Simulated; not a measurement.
# ZnGa3: candidate structures, part 3 of 4

Aim: relax 2 candidate structures of ZnGa3 by the same steps and rank them by energy.

DFT PBE, scalar-relativistic, plane waves, PAW. The steps go on from the part before.

## 9. Relaxing cell and atoms (candidate B)

input.yaml

```yaml
crystal:
  lattice:
    - [5.8056932426, 0.0, 0.0]
    - [-2.9028466213, 5.0278778347, 0.0]
    - [0.0, 0.0, 4.659964601]
  atoms:
    - { symbol: Zn, position: [0.3333333333, 0.6666666667, 0.25] }
    - { symbol: Zn, position: [0.6666666667, 0.3333333333, 0.75] }
    - { symbol: Ga, position: [0.833, 0.666, 0.25] }
    - { symbol: Ga, position: [0.167, 0.833, 0.75] }
    - { symbol: Ga, position: [0.334, 0.167, 0.25] }
    - { symbol: Ga, position: [0.167, 0.334, 0.75] }
    - { symbol: Ga, position: [0.833, 0.167, 0.25] }
    - { symbol: Ga, position: [0.666, 0.833, 0.75] }
basis:
  ecutwfc: 420
kpoints:
  mp_grid: { grid: [6, 6, 8] }
hamiltonian:
  xc: pbe
scf:
  occupations: { method: gaussian, width: 0.1 }
output:
  forces: true
  stress: true
  eigenvalues: true
relax:
  adjacent_minimum: "off"
  f_tol: 0.01
  max_steps: 80
  cell: { stress_tol: 0.05 }
```

Launch:

```sh
$ dft run input.yaml --threads 1 --pin off --max-ram 2560MiB --backend cpu --events-out ev --progress --plain --runs-dir out
```

What it wrote:

```text
Warning: RAYON_NUM_THREADS=1 ignored (pool sized by the plan → 1); use --threads N
Engine: dft, x86_64-unknown-linux-gnu
Pseudopotentials: kind: paw
Pseudopotential: Zn, paw, valence charge 12, recommended cutoff 420 eV (normal), Zn.paw
Pseudopotential: Ga, paw, valence charge 13, recommended cutoff 420 eV (normal), Ga.paw
Functional definition: PBE
  parameter kappa = 0.804
  parameter beta = 0.06672455060314922
  exchange = pbe_x(kappa = kappa, mu = beta*pi^2/3)
  correlation = pbe_c(beta = beta)
Crystal: 8 atoms, lattice volume = 136.026 Å³
Basis set: ecut = 420 eV, 2667 PW (Γ), exchange–correlation on 80×80×64 points (8 copies of the dense FFT grid, shifted against one another)
Bands: 62, of which v1, the nominal top of the filled ones, is band 51 counted from 1 (50 counted from 0)
Symmetry: 24 space group operations
Space group: P63/mmc (ITA 194), of the structure as read, at distance tolerance 5.1e-5 Å
k-points: 35 of 288
Non-local potential: Zn, projectors of the file, l = 0: 2, l = 1: 2, l = 2: 3, l = 3: 1
Non-local potential: Ga, projectors of the file, l = 0: 2, l = 1: 2, l = 2: 3, l = 3: 1
PAW form: soft (Blöchl's): semilocal exchange-correlation on the pseudo side does not see the compensation charge
PAW one-centre angular grid: Zn, 590 points (default); XC on 64 Gauss nodes
PAW one-centre angular grid: Ga, 590 points (default); XC on 64 Gauss nodes
Initial density: superposition of atomic densities (neutral atoms: chi_scale 0, normalization atom), corrected by the library's trained network
Initial wavefunctions: pseudopotential atomic-orbital guess
Functional: x = pbe(κ = 0.804, μ = 0.2195149727645171), c = pbe(β = 0.06672455060314922)
SCF iter   1: F=—  HF=-29335.555000 eV  |F-HF|=—  |Δ(HF+E_count)|=         —  Δρ=1.97e-3  dr2=3.02e-3  ethr=1.77e-3  ⟨swp⟩=6.2  Hψ=8118  notcnv=0  defer=21
preconditioner: auto → Kerker (q_TF=auto, 2.600 Å⁻¹)  [metal: Δε(μ)=0.036 eV  Ē_g=14.581 eV  σ=0.100 eV  W_gap=0.20  n_scr=44 (ndim 8)  ℏωp=32.2 eV  f_vac=0.000  D(μ)=3.66/eV (n_scr^D=26)]
SCF iter   2: F=—  HF=-29335.552016 eV  |F-HF|=—  |Δ(HF+E_count)|=   2.98e-3  Δρ=9.30e-4  dr2=1.21e-3  ethr=2.96e-6  ⟨swp⟩=2.1  Hψ=4251  notcnv=0  defer=27
SCF iter   3: F=—  HF=-29335.551791 eV  |F-HF|=—  |Δ(HF+E_count)|=   2.25e-4  Δρ=6.48e-4  dr2=5.68e-4  ethr=1.18e-6  ⟨swp⟩=2.0  Hψ=3097  notcnv=0  defer=27
SCF iter   4: F=—  HF=-29335.551834 eV  |F-HF|=—  |Δ(HF+E_count)|=   4.34e-5  Δρ=2.86e-4  dr2=9.30e-5  ethr=5.57e-7  ⟨swp⟩=2.2  Hψ=2432  notcnv=0  defer=27
SCF iter   5: F=—  HF=-29335.551801 eV  |F-HF|=—  |Δ(HF+E_count)|=   3.37e-5  Δρ=1.11e-4  dr2=1.04e-5  ethr=9.11e-8  ⟨swp⟩=2.0  Hψ=2751  notcnv=0  defer=27
SCF iter   6: F=—  HF=-29335.551799 eV  |F-HF|=—  |Δ(HF+E_count)|=   2.16e-6  Δρ=6.44e-5  dr2=3.31e-6  ethr=1.02e-8  ⟨swp⟩=2.7  Hψ=4202  notcnv=0  defer=27
SCF iter   7: F=—  HF=-29335.551797 eV  |F-HF|=—  |Δ(HF+E_count)|=   1.10e-6  Δρ=2.28e-5  dr2=6.36e-7  ethr=3.25e-9  ⟨swp⟩=3.0  Hψ=4224  notcnv=0  defer=27
SCF iter   8: F=-29335.551797 eV  HF=-29335.551797 eV  |F-HF|=1.49e-8  |Δ(HF+E_count)|=   3.39e-7  Δρ=2.64e-6  dr2=2.02e-8  ethr=9.80e-11  ⟨swp⟩=7.2  Hψ=10759  notcnv=0
SCF 1 converged in 8 iterations: F = -29335.551797 eV  dr2 = 2.02e-8
relax step   1: F+E_penalty+E_count = -29335.55179713 eV  Δ(F+E_penalty+E_count) = +0.000e0 eV  max|allowed force component| = 1.070e-1 eV/Å  Δτ_max = 0.0000 Å  P = +4.284 GPa  Ω = 136.026 Å³  (8 SCF iters, dr2 threshold 1.00e-7 eV, accepted)
Crystal: 8 atoms, lattice volume = 148.008 Å³
Basis set: ecut = 420 eV, 2877 PW (Γ), exchange–correlation on 80×80×64 points (8 copies of the dense FFT grid, shifted against one another)
Initial density: handed on by an earlier stage of this run
Initial wavefunctions: those handed on with the density
iter 1 solved again at ethr=2.17e-5 eV; its pass at ethr=3.10e-3 eV (dr2=2.21e-2 eV) is discarded
SCF iter   1: F=—  HF=-29335.692890 eV  |F-HF|=—  |Δ(HF+E_count)|=         —  Δρ=3.92e-3  dr2=2.26e-2  ethr=2.17e-5  ⟨swp⟩=2.0  Hψ=12264  notcnv=0
preconditioner: auto → Kerker (q_TF=auto, 2.564 Å⁻¹)  [metal: Δε(μ)=0.028 eV  Ē_g=14.319 eV  σ=0.100 eV  W_gap=0.16  n_scr=44 (ndim 8)  ℏωp=30.8 eV  f_vac=0.000  D(μ)=3.62/eV (n_scr^D=26)]
SCF iter   2: F=—  HF=-29335.687971 eV  |F-HF|=—  |Δ(HF+E_count)|=   4.92e-3  Δρ=1.81e-3  dr2=5.41e-3  ethr=2.17e-5  ⟨swp⟩=3.0  Hψ=4380  notcnv=0
SCF iter   3: F=—  HF=-29335.686524 eV  |F-HF|=—  |Δ(HF+E_count)|=   1.45e-3  Δρ=1.27e-3  dr2=3.19e-3  ethr=5.31e-6  ⟨swp⟩=2.0  Hψ=2584  notcnv=0
SCF iter   4: F=—  HF=-29335.685713 eV  |F-HF|=—  |Δ(HF+E_count)|=   8.11e-4  Δρ=4.04e-4  dr2=1.44e-4  ethr=3.13e-6  ⟨swp⟩=2.0  Hψ=2847  notcnv=0
SCF iter   5: F=—  HF=-29335.685768 eV  |F-HF|=—  |Δ(HF+E_count)|=   5.50e-5  Δρ=2.28e-4  dr2=4.57e-5  ethr=1.41e-7  ⟨swp⟩=2.0  Hψ=3940  notcnv=0
SCF iter   6: F=—  HF=-29335.685729 eV  |F-HF|=—  |Δ(HF+E_count)|=   3.93e-5  Δρ=4.38e-5  dr2=3.48e-6  ethr=4.48e-8  ⟨swp⟩=2.0  Hψ=3963  notcnv=0
SCF iter   7: F=-29335.685729 eV  HF=-29335.685729 eV  |F-HF|=2.89e-7  |Δ(HF+E_count)|=   8.00e-7  Δρ=1.97e-5  dr2=5.41e-7  ethr=7.84e-10  ⟨swp⟩=7.5  Hψ=10286  notcnv=0
SCF 2 converged in 7 iterations: F = -29335.685729 eV  dr2 = 5.41e-7
relax step   2: F+E_penalty+E_count = -29335.68572921 eV  Δ(F+E_penalty+E_count) = -1.339e-1 eV  max|allowed force component| = 2.283e-2 eV/Å  Δτ_max = 0.0200 Å  P = -0.615 GPa  Ω = 148.008 Å³  energy of the carried Pulay correction = -5.309e-3 eV  (7 SCF iters, dr2 threshold 8.00e-7 eV, accepted)
Crystal: 8 atoms, lattice volume = 146.488 Å³
Basis set: ecut = 420 eV, 2865 PW (Γ), exchange–correlation on 80×80×64 points (8 copies of the dense FFT grid, shifted against one another)
iter 1 solved again at ethr=9.61e-7 eV; its pass at ethr=3.10e-3 eV (dr2=9.80e-4 eV) is discarded
SCF iter   1: F=—  HF=-29335.690963 eV  |F-HF|=—  |Δ(HF+E_count)|=         —  Δρ=4.78e-4  dr2=4.01e-4  ethr=9.61e-7  ⟨swp⟩=2.9  Hψ=10914  notcnv=0
preconditioner: auto → Kerker (q_TF=auto, 2.569 Å⁻¹)  [metal: Δε(μ)=0.033 eV  Ē_g=14.282 eV  σ=0.100 eV  W_gap=0.18  n_scr=44 (ndim 8)  ℏωp=31.0 eV  f_vac=0.000  D(μ)=3.62/eV (n_scr^D=26)]
SCF iter   2: F=—  HF=-29335.690873 eV  |F-HF|=—  |Δ(HF+E_count)|=   9.01e-5  Δρ=2.52e-4  dr2=1.27e-4  ethr=3.93e-7  ⟨swp⟩=2.0  Hψ=2554  notcnv=0
SCF iter   3: F=—  HF=-29335.690847 eV  |F-HF|=—  |Δ(HF+E_count)|=   2.51e-5  Δρ=1.70e-4  dr2=6.00e-5  ethr=1.24e-7  ⟨swp⟩=2.7  Hψ=3805  notcnv=0
SCF iter   4: F=—  HF=-29335.690831 eV  |F-HF|=—  |Δ(HF+E_count)|=   1.66e-5  Δρ=5.12e-5  dr2=2.28e-6  ethr=5.88e-8  ⟨swp⟩=2.1  Hψ=2983  notcnv=0
SCF iter   5: F=—  HF=-29335.690832 eV  |F-HF|=—  |Δ(HF+E_count)|=   1.16e-6  Δρ=2.74e-5  dr2=7.36e-7  ethr=7.84e-10  ⟨swp⟩=7.5  Hψ=11493  notcnv=0
SCF iter   6: F=-29335.690831 eV  HF=-29335.690831 eV  |F-HF|=2.92e-8  |Δ(HF+E_count)|=   6.73e-7  Δρ=6.14e-6  dr2=7.02e-8  ethr=7.21e-10  ⟨swp⟩=4.6  Hψ=8397  notcnv=0
SCF 3 converged in 6 iterations: F = -29335.690831 eV  dr2 = 7.02e-8
relax step   3: F+E_penalty+E_count = -29335.69083131 eV  Δ(F+E_penalty+E_count) = -5.102e-3 eV  max|allowed force component| = 9.758e-3 eV/Å  Δτ_max = 0.0029 Å  P = -0.114 GPa  Ω = 146.488 Å³  energy of the carried Pulay correction = -4.661e-3 eV  (6 SCF iters, dr2 threshold 8.00e-7 eV, accepted)
[... 10 lines left out ...]
relax step   4: F+E_penalty+E_count = -29335.69147109 eV  Δ(F+E_penalty+E_count) = -6.398e-4 eV  max|allowed force component| = 2.151e-4 eV/Å  Δτ_max = 0.0018 Å  P = +0.019 GPa  Ω = 146.107 Å³  energy of the carried Pulay correction = -4.497e-3 eV  (6 SCF iters, dr2 threshold 1.89e-7 eV, accepted)
[... 9 lines left out ...]
relax step   5: F+E_penalty+E_count = -29335.69154214 eV  Δ(F+E_penalty+E_count) = -7.105e-5 eV  max|allowed force component| = 1.721e-4 eV/Å  Δτ_max = 0.0002 Å  P = -0.002 GPa  Ω = 146.183 Å³  energy of the carried Pulay correction = -4.529e-3 eV  (5 SCF iters, dr2 threshold 7.45e-9 eV, accepted)
Basis set: ecut = 420 eV, 2865 PW (Γ), exchange–correlation on 90×90×64 points (8 copies of the dense FFT grid, shifted against one another)
Initial wavefunctions: pseudopotential atomic-orbital guess (no wavefunctions were taken with the density)
iter 1 solved again at ethr=4.55e-7 eV; its pass at ethr=3.10e-3 eV (dr2=4.64e-4 eV) is discarded
SCF iter   1: F=—  HF=-29335.689946 eV  |F-HF|=—  |Δ(HF+E_count)|=         —  Δρ=9.40e-4  dr2=3.00e-5  ethr=4.55e-7  ⟨swp⟩=2.1  Hψ=12636  notcnv=0
preconditioner: auto → Kerker (q_TF=auto, 2.569 Å⁻¹)  [metal: Δε(μ)=0.002 eV  Ē_g=14.304 eV  σ=0.100 eV  W_gap=0.01  n_scr=44 (ndim 8)  ℏωp=31.0 eV  f_vac=0.000  D(μ)=3.72/eV (n_scr^D=26)]
SCF iter   2: F=—  HF=-29335.694263 eV  |F-HF|=—  |Δ(HF+E_count)|=   4.32e-3  Δρ=4.89e-4  dr2=1.63e-5  ethr=2.94e-8  ⟨swp⟩=2.0  Hψ=3902  notcnv=0
SCF iter   3: F=—  HF=-29335.695629 eV  |F-HF|=—  |Δ(HF+E_count)|=   1.37e-3  Δρ=1.39e-4  dr2=9.12e-7  ethr=1.60e-8  ⟨swp⟩=2.0  Hψ=2863  notcnv=0
SCF iter   4: F=—  HF=-29335.695744 eV  |F-HF|=—  |Δ(HF+E_count)|=   1.15e-4  Δρ=1.30e-5  dr2=1.11e-7  ethr=8.94e-10  ⟨swp⟩=2.4  Hψ=4072  notcnv=0
SCF iter   5: F=—  HF=-29335.695745 eV  |F-HF|=—  |Δ(HF+E_count)|=   3.72e-7  Δρ=6.65e-6  dr2=1.53e-8  ethr=1.09e-10  ⟨swp⟩=2.0  Hψ=3962  notcnv=0
SCF iter   6: F=—  HF=-29335.695745 eV  |F-HF|=—  |Δ(HF+E_count)|=   1.49e-7  Δρ=2.73e-6  dr2=1.96e-9  ethr=1.50e-11  ⟨swp⟩=2.0  Hψ=3922  notcnv=0
SCF iter   7: F=-29335.695745 eV  HF=-29335.695745 eV  |F-HF|=4.29e-10  |Δ(HF+E_count)|=   2.67e-8  Δρ=3.60e-7  dr2=6.94e-11  ethr=1.00e-12  ⟨swp⟩=3.8  Hψ=10014  notcnv=0
SCF 6 converged in 7 iterations: F = -29335.695745 eV  dr2 = 6.94e-11
relax step   6: F+E_penalty+E_count = -29335.69574489 eV  Δ(F+E_penalty+E_count) = -4.203e-3 eV  max|allowed force component| = 2.594e-4 eV/Å  Δτ_max = 0.0000 Å  P = -0.012 GPa  Ω = 146.183 Å³  stress off target by 3.86e-2 GPa  SCF on the basis re-selected at this cell (its energy is not comparable with the rows above)  (7 SCF iters)
basis re-selected at this cell: Δ(F+E_penalty+E_count) = -4.203e-3 eV, ΔP = -0.010 GPa vs the last step (what re-selecting the basis moved, of the pressure what is left beyond the Pulay correction that the steps carried, after the strain that the cell walked since its last selection, with what the two solves' SCF thresholds leave and, on support functions, any second-order correction that the steps lacked; it is no measure of the basis error at this ecutwfc). The dense FFT grid was sized anew with the basis: this SCF ran on 45×45×32 points, the steps before it on 40×40×32, so part of this shift can come from that change (see relax.cell in the input reference). This SCF's stress stands 3.86e-2 GPa from its target on what of the cell is left free (relax.cell.stress_tol is 5.00e-2 GPa) and its largest allowed force component is 2.59e-4 eV/Å (relax.f_tol is 1.00e-2 eV/Å): within both
SCF converged after 7 iterations
Free energy (F): -29335.695745 eV
Harris-Foulkes:  -29335.695745 eV  (|F-HF|=4.29e-10)
Internal energy: -29335.677144 eV  (E = F + TS)
E sigma→0 (E₀):  -29335.686445 eV
Entropy (-TS):   -0.018601 eV (-2.325 meV/atom)
Fermi energy:    9.739375 eV
--- Per-component energies (eV) ---
  E_band       = -132.850360
  E_kinetic    = 948.364996
  E_local      = -13866.453243  (includes V_loc(G=0)·N_el)
  E_nonlocal   = 3756.788960
  E_hartree    = 6350.753632
  E_xc         = -690.528691
  E_vxc        = -452.257213  (∫ρ·V_xc dr)
  E_paw        = -15564.724901  (= ΣΔE_a)
  E_vpaw       = -3220.799752  (= ΣTr[D̂ρ^β])
  E_aug_tail   = -0.001377  (compensation charges beyond the density's cutoff)
  E_ewald      = -10269.876521
  E_smearing   = -0.018601  (= −TS)
  E_closure    = -0.000000  (closes the sum)
  Σ components = -29335.695745   (vs F -29335.695745, Δ=0.00e0)
--- Forces (eV/Å), atoms counted from 1 ---
  atom   1  Zn     0.00000000    -0.00000000     0.00000000
  atom   2  Zn    -0.00000000     0.00000000    -0.00000000
  atom   3  Ga    -0.00000000     0.00025941     0.00000000
  atom   4  Ga    -0.00022466     0.00012971     0.00000000
  atom   5  Ga    -0.00022466    -0.00012971    -0.00000000
  atom   6  Ga     0.00000000    -0.00025941    -0.00000000
  atom   7  Ga     0.00022466    -0.00012971    -0.00000000
  atom   8  Ga     0.00022466     0.00012971     0.00000000
  max |Σ_I F_I| component: 2.30e-18 eV/Å
--- Stress (GPa, compression-positive) ---
        0.001628       0.000000       0.000000
        0.000000       0.001628      -0.000000
        0.000000      -0.000000      -0.038640
  P = ⅓ Tr σ = -0.0118 GPa (-0.118 kbar)
--- Band table (eV; the first three rows and the last of 35) ---
  k-point 0: bands = ["-5.2457", "-5.2289", "-5.2289", "-5.2277", "-5.1743", "-5.1626", "-5.1577", "-5.1547", "-5.1547", "-5.1451", "-5.1451", "-5.1045", "-5.1045", "-5.0463", "-5.0345", "-5.0307", "-5.0307", "-5.0222", "-5.0222", "-5.0076", "-5.0076", "-4.9801", "-4.9801", "-4.9504", "-4.9504", "-4.9268", "-4.9245", "-4.9245", "-4.9022", "-4.8852", "-1.0530", "2.2359", "2.3616", "2.3616", "2.5397", "2.5569", "2.5569", "2.5679", "2.5679", "2.6019", "2.6019", "4.3585", "4.3585", "5.0049", "5.0713", "5.0713", "5.3827", "6.3040", "6.5521", "10.9796", "10.9796", "11.0966", "11.0966", "11.3293", "11.3293", "11.5795", "11.9674", "12.4288", "13.5011", "13.5011", "13.8229", "14.4270"]
  k-point 1: bands = ["-5.2422", "-5.2344", "-5.2248", "-5.2248", "-5.1701", "-5.1616", "-5.1616", "-5.1508", "-5.1481", "-5.1460", "-5.1460", "-5.1091", "-5.1091", "-5.0766", "-5.0218", "-5.0218", "-5.0213", "-5.0213", "-5.0163", "-5.0077", "-5.0077", "-4.9777", "-4.9777", "-4.9659", "-4.9659", "-4.9290", "-4.9117", "-4.9117", "-4.9027", "-4.8929", "-0.9441", "2.2354", "2.3659", "2.3659", "2.5339", "2.5339", "2.5514", "2.5630", "2.5630", "2.6200", "2.6200", "4.4344", "4.4500", "4.4500", "5.2015", "5.2015", "5.4826", "5.5223", "8.2111", "9.4492", "9.4492", "10.5032", "10.5032", "10.5441", "10.7440", "12.8111", "12.8111", "14.0601", "14.4079", "14.4079", "14.5480", "14.8523"]
  k-point 2: bands = ["-5.2385", "-5.2327", "-5.2136", "-5.2136", "-5.1753", "-5.1721", "-5.1721", "-5.1498", "-5.1498", "-5.1215", "-5.1215", "-5.1209", "-5.1186", "-5.1150", "-5.0244", "-5.0244", "-5.0224", "-5.0224", "-5.0083", "-4.9926", "-4.9926", "-4.9819", "-4.9819", "-4.9661", "-4.9661", "-4.9437", "-4.9062", "-4.9042", "-4.8999", "-4.8999", "-0.6174", "2.1518", "2.3751", "2.3751", "2.4821", "2.4821", "2.5786", "2.5802", "2.5802", "2.6331", "2.6331", "3.2514", "4.7322", "4.7322", "5.5793", "5.5793", "5.6650", "5.7799", "8.0714", "8.0714", "9.1493", "9.2330", "9.2330", "9.4033", "10.3407", "14.7124", "14.7124", "14.9080", "15.3865", "15.3865", "16.0642", "16.4198"]
  k-point 34: bands = ["-5.1896", "-5.1896", "-5.1664", "-5.1664", "-5.1437", "-5.1437", "-5.1421", "-5.1421", "-5.1004", "-5.1004", "-5.0938", "-5.0938", "-5.0659", "-5.0659", "-5.0560", "-5.0560", "-5.0524", "-5.0524", "-5.0221", "-5.0221", "-5.0117", "-5.0117", "-5.0100", "-5.0100", "-4.9916", "-4.9916", "-4.9548", "-4.9548", "-4.9203", "-4.9203", "1.9722", "1.9722", "2.2646", "2.2646", "2.2900", "2.2900", "2.5468", "2.5468", "2.5987", "2.5987", "2.6841", "2.6841", "3.0528", "3.0528", "3.4718", "3.4718", "7.8583", "7.8583", "8.3597", "8.3597", "9.5864", "9.5864", "13.3052", "13.3052", "13.5670", "13.5670", "13.9511", "13.9511", "14.2905", "14.2905", "14.5172", "14.5172"]
--- Relaxed structure (5 steps of the walk, 5 accepted, 1 SCFs on fresh bases) ---
  F+E_penalty+E_count = -29335.69574489 eV   max|allowed force component| = 2.594e-4 eV/Å   (the final SCF, on the basis selected at the relaxed cell)
  cell:  # Å, volume = 146.1826 Å³
    - [6.006299134319737, 0.0, 0.0]
    - [-3.0031495671598685, 5.201607633049374, 0.0]
    - [0.0, 0.0, 4.678978840659708]
  atoms:
    - { symbol: Zn, position: [0.3333333333333333, 0.6666666666666667, 0.25000000000000006] }
    - { symbol: Zn, position: [0.6666666666666667, 0.3333333333333333, 0.7500000000000001] }
    - { symbol: Ga, position: [0.831456777803623, 0.6629135556072461, 0.25000000000000006] }
    - { symbol: Ga, position: [0.16854322219637696, 0.8314567778036229, 0.7500000000000001] }
    - { symbol: Ga, position: [0.3370864443927539, 0.16854322219637696, 0.25000000000000006] }
    - { symbol: Ga, position: [0.16854322219637696, 0.3370864443927539, 0.7500000000000001] }
    - { symbol: Ga, position: [0.831456777803623, 0.16854322219637696, 0.25000000000000006] }
    - { symbol: Ga, position: [0.6629135556072461, 0.8314567778036229, 0.7500000000000001] }
```

Run time: 2.3 min. Hardware: 1 thread of Intel Xeon Platinum 8259CL at 2.50GHz (Skylake/Cascade Lake), shared host; peak memory 0.63 GiB.

The steps of the relaxation:

| step | energy from step 1 (eV/cell) | largest force component (eV/Å) | pressure (GPa) | volume (Å³) |
| --- | --- | --- | --- | --- |
| 1 | 0.0000 | 0.1070 | 4.28 | 136.03 |
| 2 | -0.1339 | 0.0228 | -0.61 | 148.01 |
| 3 | -0.1390 | 0.0098 | -0.11 | 146.49 |
| 4 | -0.1397 | 0.0002 | 0.02 | 146.11 |
| 5 | -0.1397 | 0.0002 | 0.00 | 146.18 |
| 6 | -0.1439 | 0.0003 | -0.01 | 146.18 |

Step 1 is the start. Step 6 repeats the geometry before it on a plane-wave basis chosen anew for that cell, so its energy need not be comparable with the rows above.

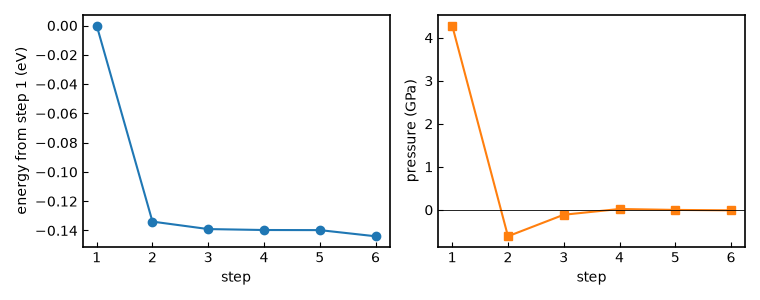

Energy and pressure along the relaxation.

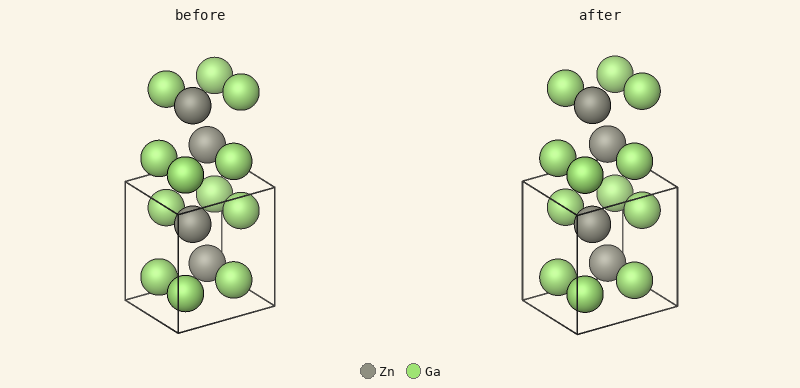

Before and after, at one scale.

|  | before | after | change |
| --- | --- | --- | --- |
| a (Å) | 5.806 | 6.006 | +3.5 % |
| b (Å) | 5.806 | 6.006 | +3.5 % |
| c (Å) | 4.660 | 4.679 | +0.4 % |
| volume (Å³/atom) | 17.00 | 18.27 | +7.5 % |
| shortest distance (Å) | 2.868 | 2.900 | +1.1 % |
| space group (0.01 Å) | P6_3/mmc | P6_3/mmc | same |

The run keeps the 24 symmetry operations of the start, so it could not have lowered the symmetry.

[end of part 3 of 4]
